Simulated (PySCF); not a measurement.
**Geometry relaxation of C4H6AlF**

System: C4H6AlF, SMILES C=C[C](=C)[AlH][F].
Method: PBE0-D3(BJ)/def2-SVP geometry optimisation, gas phase (PySCF 2.14.0).

It belongs to a series of runs on one base structure; here: H on C replaced by vinyl.

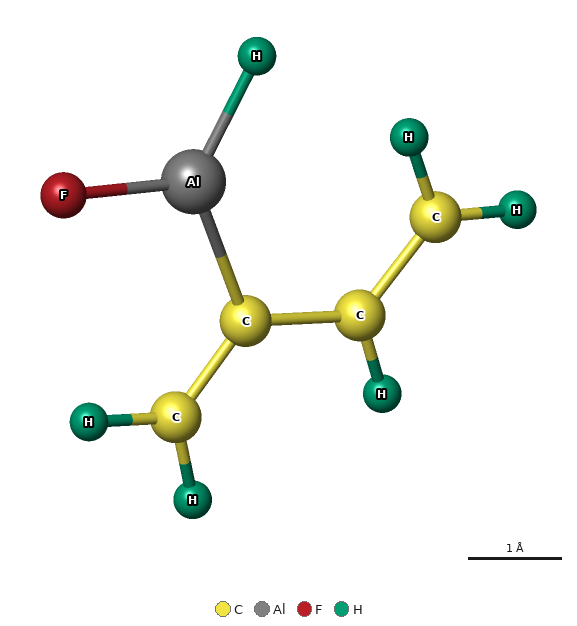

Fig. 1: The structure as given in the input (ball-and-stick view, seen at a tilt). Sticks mark near contacts. Bond lengths as drawn: Al–C 1.99 Å, Al–F 1.66 Å, Al–H 1.55 Å, C–C 1.29 to 1.47 Å and C–H 1.06 to 1.12 Å.

**Key numbers**

| quantity | value |
| --- | --- |
| outcome | converged |
| total energy | −497.668766 hartree |
| dipole moment | 1.68 D |
| point group | C1 |
| hardware | 1 CPU thread, shared host |
| wall time | 53 s |
| peak memory | 0.51 GiB |

**The input**
```
{"job": {"xc": "PBE0", "basis": "def2-SVP", "d3": "d3bj", "grid": 1, "shake": 0.01, "kind": "geom"}, "charge": 0, "multiplicity": 1}
C      1.968760    -0.239300    -0.334500
C      0.759140    -0.584720    -0.817420
C     -0.494800    -0.146030    -0.197380
C     -1.637500    -0.506740    -0.679220
Al    -0.499350     1.015010     1.414000
F     -1.957850     1.464190     2.058430
H      2.014340     0.420630     0.534460
H      2.894310    -0.516980    -0.789350
H      0.685710    -1.212510    -1.670670
H     -1.788790    -1.141670    -1.538600
H     -2.597010    -0.182660    -0.195760
H      0.692730     1.602510     2.206990
```

The first line tells a small driver script what to run in PySCF; the rest is the geometry in Å.

Command:
```bash
OMP_NUM_THREADS=1 python <driver script> task.json out
```

**Log**
```
step   0  E = -497.66010561  max force = 0.085410
step   1  E = -497.66718905  max force = 0.017689
step   2  E = -497.66846829  max force = 0.004435
step   3  E = -497.66841352  max force = 0.004608
step   4  E = -497.66863086  max force = 0.002211
step   5  E = -497.66867267  max force = 0.001741
step   6  E = -497.66870872  max force = 0.000788
step   7  E = -497.66873547  max force = 0.000408
step   8  E = -497.66876181  max force = 0.000495
step   9  E = -497.66876623  max force = 0.000380
optimisation converged
```

**Trajectory as extended XYZ (Å, eV, eV/Å), 10 frames, from step=0 to step=9**
```
12
Properties=species:S:1:pos:R:3:forces:R:3 step=0 energy=-13542.02124
C     1.9688   -0.2393   -0.3345   -1.2528   0.3265   0.0777
C     0.7591   -0.5847   -0.8174    0.6636   0.8782   1.3682
C    -0.4948   -0.1460   -0.1974    3.3090   1.1761   1.5850
C    -1.6375   -0.5067   -0.6792   -4.3919  -0.3036  -0.2129
Al   -0.4994    1.0150    1.4140    0.0088  -0.3885  -0.5544
F    -1.9579    1.4642    2.0584   -0.4418  -0.0108   0.0007
H     2.0143    0.4206    0.5345    0.2113   0.0087   0.1149
H     2.8943   -0.5170   -0.7893    0.7535  -0.3716  -0.3958
H     0.6857   -1.2125   -1.6707   -0.0845  -0.8000  -1.1417
H    -1.7888   -1.1417   -1.5386    0.1383  -0.4327  -0.6326
H    -2.5970   -0.1827   -0.1958    0.6335  -0.2170  -0.3879
H     0.6927    1.6025    2.2070    0.4531   0.1345   0.1788
12
Properties=species:S:1:pos:R:3:forces:R:3 step=1 energy=-13542.21399
C     2.0013   -0.3900   -0.1950    0.1863   0.0324   0.0130
C     0.7698   -0.7360   -0.5940    0.0786  -0.1749  -0.3755
C    -0.4706   -0.1668   -0.0750   -0.7874  -0.1806  -0.3188
C    -1.6738   -0.5619   -0.5842    0.9096   0.3286  -0.1321
Al   -0.5491    1.2998    1.1919    0.0582   0.0036   0.2288
F    -2.0899    1.8202    1.5788    0.0788   0.0217  -0.0473
H     2.1651    0.3267    0.6153   -0.0255   0.0336   0.0292
H     2.9049   -0.7840   -0.6717   -0.1185  -0.0874   0.0391
H     0.6730   -1.4546   -1.4323   -0.0029   0.1288   0.2693
H    -1.7280   -1.3105   -1.3869   -0.0450  -0.0943   0.0784
H    -2.6080   -0.0712   -0.3178   -0.2098  -0.0402   0.2489
H     0.6754    2.0123    1.9063   -0.1224   0.0287  -0.0330
12
Properties=species:S:1:pos:R:3:forces:R:3 step=2 energy=-13542.24880
C     2.0240   -0.4036   -0.2101   -0.0306   0.0487   0.1052
C     0.7809   -0.6973   -0.6188    0.0664  -0.0948  -0.1562
C    -0.4650   -0.1247   -0.1060   -0.0825  -0.0162  -0.1288
C    -1.6538   -0.5363   -0.6081    0.0171   0.0466   0.2281
Al   -0.5669    1.3096    1.2092    0.0229  -0.0295  -0.0504
F    -2.1200    1.8290    1.5355    0.0133   0.0098   0.0222
H     2.2205    0.3175    0.5907   -0.0335   0.0144   0.0001
H     2.9001   -0.8815   -0.6551   -0.0276  -0.0140  -0.0215
H     0.6696   -1.4336   -1.4292   -0.0101  -0.0025   0.0361
H    -1.7363   -1.3082   -1.3862    0.0837   0.0050  -0.0042
H    -2.6021   -0.1332   -0.2353    0.0110   0.0304  -0.0545
H     0.6190    2.0463    1.9489   -0.0302   0.0021   0.0239
12
Properties=species:S:1:pos:R:3:forces:R:3 step=3 energy=-13542.24731
C     1.9935   -0.3864   -0.1940    0.1106  -0.1184  -0.0861
C     0.7767   -0.7151   -0.6503   -0.0068   0.1837   0.2370
C    -0.4616   -0.1270   -0.1345   -0.0785   0.0654  -0.0690
C    -1.6592   -0.5305   -0.6093   -0.0499  -0.1335   0.0585
Al   -0.5363    1.3009    1.1907    0.0156  -0.0314  -0.0481
F    -2.0780    1.8343    1.5450   -0.0058   0.0014   0.0040
H     2.1329    0.3559    0.5998   -0.0042  -0.0233  -0.0274
H     2.8957   -0.8560   -0.5918    0.0381   0.0129  -0.0080
H     0.6831   -1.4680   -1.4447   -0.0016  -0.0055   0.0012
H    -1.7252   -1.3158   -1.3753   -0.0789   0.0149  -0.0242
H    -2.6076   -0.1272   -0.2343    0.0632   0.0154  -0.0701
H     0.6562    2.0189    1.9341   -0.0019   0.0184   0.0322
12
Properties=species:S:1:pos:R:3:forces:R:3 step=4 energy=-13542.25322
C     2.0107   -0.3967   -0.2021   -0.0104  -0.0159   0.0031
C     0.7804   -0.7051   -0.6368   -0.0143   0.0108   0.0563
C    -0.4634   -0.1212   -0.1282    0.0102   0.0954  -0.0203
C    -1.6581   -0.5303   -0.6080    0.0149  -0.1137   0.0503
Al   -0.5512    1.3074    1.1944    0.0178  -0.0213  -0.0287
F    -2.0982    1.8315    1.5400   -0.0080   0.0054   0.0037
H     2.1736    0.3430    0.5889    0.0108  -0.0036  -0.0041
H     2.8996   -0.8789   -0.6157    0.0032   0.0110  -0.0090
H     0.6770   -1.4579   -1.4305   -0.0051  -0.0174  -0.0102
H    -1.7257   -1.3153   -1.3742   -0.0414   0.0102  -0.0186
H    -2.6067   -0.1251   -0.2392    0.0237   0.0291  -0.0440
H     0.6321    2.0325    1.9467   -0.0014   0.0101   0.0215
12
Properties=species:S:1:pos:R:3:forces:R:3 step=5 energy=-13542.25436
C     2.0136   -0.4001   -0.2016    0.0239  -0.0142  -0.0273
C     0.7806   -0.7098   -0.6273    0.0239   0.0084   0.0457
C    -0.4611   -0.1175   -0.1254    0.0082  -0.0299  -0.0895
C    -1.6520   -0.5361   -0.6078   -0.0715   0.0461   0.0435
Al   -0.5543    1.3142    1.1926    0.0029  -0.0237  -0.0020
F    -2.1052    1.8316    1.5321   -0.0013   0.0128  -0.0039
H     2.1891    0.3452    0.5812   -0.0165   0.0024   0.0022
H     2.8977   -0.8836   -0.6239    0.0075  -0.0038   0.0062
H     0.6730   -1.4686   -1.4157    0.0029  -0.0004   0.0104
H    -1.7355   -1.3218   -1.3720    0.0537  -0.0015   0.0115
H    -2.5965   -0.1082   -0.2573   -0.0277   0.0024   0.0027
H     0.6208    2.0385    1.9605   -0.0060   0.0013   0.0005
12
Properties=species:S:1:pos:R:3:forces:R:3 step=6 energy=-13542.25534
C     2.0155   -0.4017   -0.2005   -0.0112   0.0228  -0.0055
C     0.7817   -0.7135   -0.6221   -0.0164  -0.0283  -0.0064
C    -0.4619   -0.1153   -0.1310    0.0291   0.0295   0.0130
C    -1.6553   -0.5334   -0.6067   -0.0005   0.0078  -0.0405
Al   -0.5546    1.3156    1.1872    0.0008  -0.0061   0.0139
F    -2.1044    1.8400    1.5214   -0.0027   0.0108  -0.0094
H     2.1880    0.3531    0.5739    0.0043  -0.0002   0.0037
H     2.8998   -0.8886   -0.6182   -0.0002  -0.0072   0.0111
H     0.6741   -1.4803   -1.4025    0.0013  -0.0104   0.0012
H    -1.7282   -1.3249   -1.3659   -0.0067  -0.0101   0.0087
H    -2.6016   -0.0996   -0.2675    0.0026  -0.0096   0.0130
H     0.6170    2.0325    1.9673   -0.0004   0.0010  -0.0028
12
Properties=species:S:1:pos:R:3:forces:R:3 step=7 energy=-13542.25607
C     2.0151   -0.4016   -0.1990   -0.0147   0.0147   0.0017
C     0.7818   -0.7179   -0.6188   -0.0101  -0.0125  -0.0148
C    -0.4613   -0.1123   -0.1353    0.0186   0.0159   0.0208
C    -1.6547   -0.5311   -0.6104    0.0058  -0.0104  -0.0210
Al   -0.5545    1.3175    1.1843   -0.0022   0.0084   0.0041
F    -2.1027    1.8553    1.5050    0.0015   0.0030  -0.0085
H     2.1855    0.3623    0.5669    0.0085  -0.0008   0.0029
H     2.9003   -0.8952   -0.6071   -0.0024  -0.0027   0.0068
H     0.6746   -1.4930   -1.3911   -0.0006  -0.0105   0.0055
H    -1.7273   -1.3284   -1.3635   -0.0096  -0.0039   0.0027
H    -2.6013   -0.0977   -0.2711    0.0032   0.0014   0.0011
H     0.6147    2.0260    1.9754    0.0018  -0.0027  -0.0012
12
Properties=species:S:1:pos:R:3:forces:R:3 step=8 energy=-13542.25679
C     2.0142   -0.4024   -0.1934    0.0002  -0.0115   0.0028
C     0.7816   -0.7328   -0.6044   -0.0026   0.0174  -0.0113
C    -0.4596   -0.1061   -0.1443   -0.0060  -0.0134   0.0254
C    -1.6534   -0.5254   -0.6190    0.0138  -0.0137   0.0008
Al   -0.5539    1.3262    1.1724   -0.0109   0.0234  -0.0063
F    -2.0985    1.8952    1.4551    0.0057  -0.0035   0.0001
H     2.1859    0.3881    0.5449   -0.0043  -0.0003  -0.0006
H     2.8994   -0.9144   -0.5782    0.0009   0.0015  -0.0031
H     0.6743   -1.5347   -1.3490    0.0004  -0.0057   0.0099
H    -1.7277   -1.3381   -1.3553   -0.0072   0.0035  -0.0057
H    -2.5989   -0.0809   -0.2914    0.0042   0.0080  -0.0083
H     0.6067    2.0092    1.9979    0.0058  -0.0057  -0.0038
12
Properties=species:S:1:pos:R:3:forces:R:3 step=9 energy=-13542.25691
C     2.0133   -0.4046   -0.1912   -0.0052   0.0009   0.0100
C     0.7805   -0.7392   -0.5981    0.0102   0.0059  -0.0083
C    -0.4597   -0.1062   -0.1443   -0.0170  -0.0195   0.0089
C    -1.6527   -0.5244   -0.6221    0.0036   0.0028   0.0033
Al   -0.5533    1.3308    1.1676   -0.0046   0.0154   0.0009
F    -2.0945    1.9104    1.4464    0.0049  -0.0070  -0.0058
H     2.1819    0.3948    0.5381    0.0092  -0.0018  -0.0009
H     2.8995   -0.9193   -0.5700   -0.0038   0.0010  -0.0019
H     0.6725   -1.5500   -1.3327   -0.0033  -0.0024   0.0060
H    -1.7283   -1.3397   -1.3554    0.0001   0.0033  -0.0019
H    -2.5976   -0.0733   -0.3016   -0.0006   0.0034  -0.0048
H     0.6087    2.0046    1.9987    0.0062  -0.0019  -0.0055
```

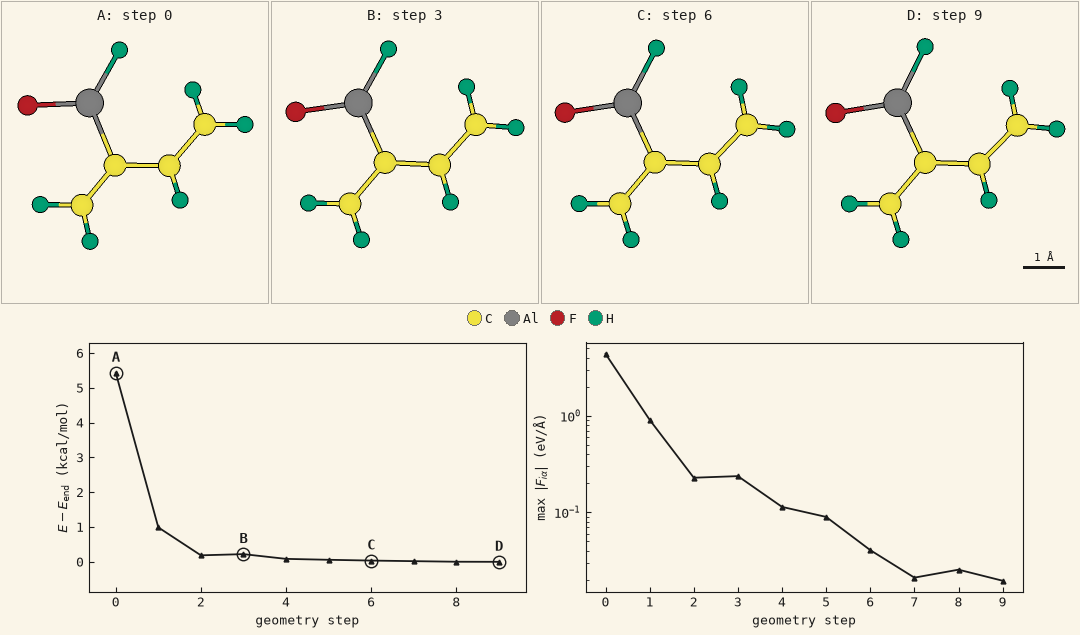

Fig. 2: Frames of the relaxation (ball-and-stick view, seen at a tilt) above the curves, on which the letters mark them (steps are counted from 0).

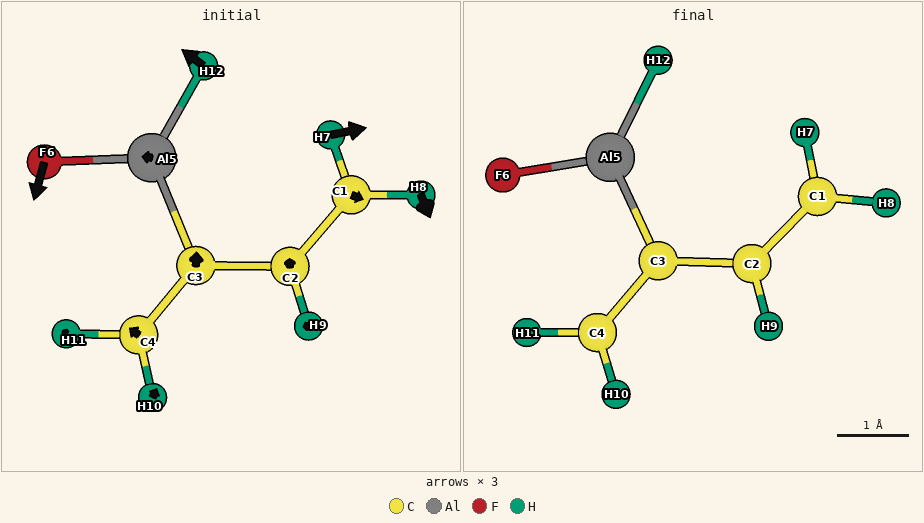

Fig. 3: Before (left) and after (right) the relaxation, at one scale (ball-and-stick view, seen at a tilt). The black arrows give the displacements, magnified 3 times. F6 moves most after the best rigid fit: 0.19 Å. By element the largest moves are F 0.19 Å, H 0.18 Å, C 0.08 Å, Al 0.05 Å. Among the contacts that change: C3–C4 1.292 → 1.351 Å, C3–Al5 1.986 → 1.948 Å, C2–H9 1.062 → 1.099 Å, Al5–H12 1.548 → 1.580 Å. Among the angles that change: F6–Al5–H12 112.1° → 116.3°, C3–C4–H10 125.8° → 121.7°, C3–Al5–F6 118.4° → 114.4°. The energy falls by 5.43 kcal/mol in 9 geometry steps. The largest force component goes from 4.4 to 0.019 eV/Å. (Atoms are counted from 1 in the order of the input.)

Hardware: one thread of Arm Neoverse V1. The machine was shared with other jobs.
